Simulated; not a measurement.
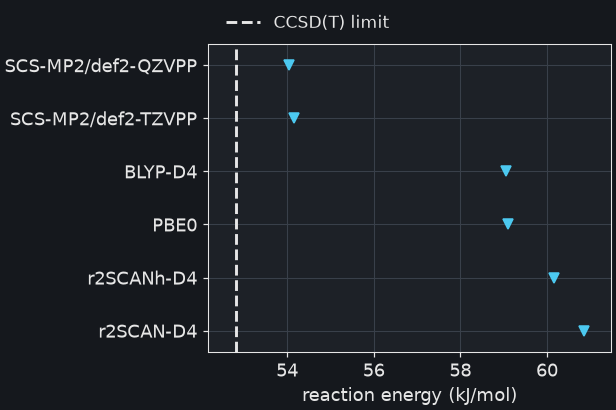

Electronic reaction energy of TaH₄O₄F ([OH][Ta]([OH])([OH])([OH])[F]) + H₂O (O) → TaH₅O₅ ([OH][Ta]([OH])([OH])([OH])[OH]) + HF (F) (SMILES in brackets) at several levels (functionals in def2-TZVPP unless a basis is named), isolated molecules at PBE0-D4 triple-zeta geometries, minima by their frequencies, no zero-point or thermal terms. The line is frozen-core CCSD(T) at the basis limit (MP2 extrapolated from triple and quadruple zeta, plus CCSD(T) less MP2 in a smaller set). No dispersion term is added to PBE0. The distance of SCS-MP2/def2-QZVPP and SCS-MP2/def2-TZVPP to the limit includes basis error. Core potentials past Kr.

> Which level comes closest to the line (CCSD(T) limit), and which misses most?

Closest SCS-MP2/def2-QZVPP (54.0 kJ/mol), against 52.8 kJ/mol; farthest r2SCAN-D4 (60.8 kJ/mol).

> What range do the values span, the line included?

From 52.8 kJ/mol (CCSD(T) limit) to 60.8 kJ/mol (r2SCAN-D4).

Note: outer-core shells are correlated without core-valence functions, which makes the correlated values less sure; spin-orbit coupling is left out, and with Ta it can shift these values.
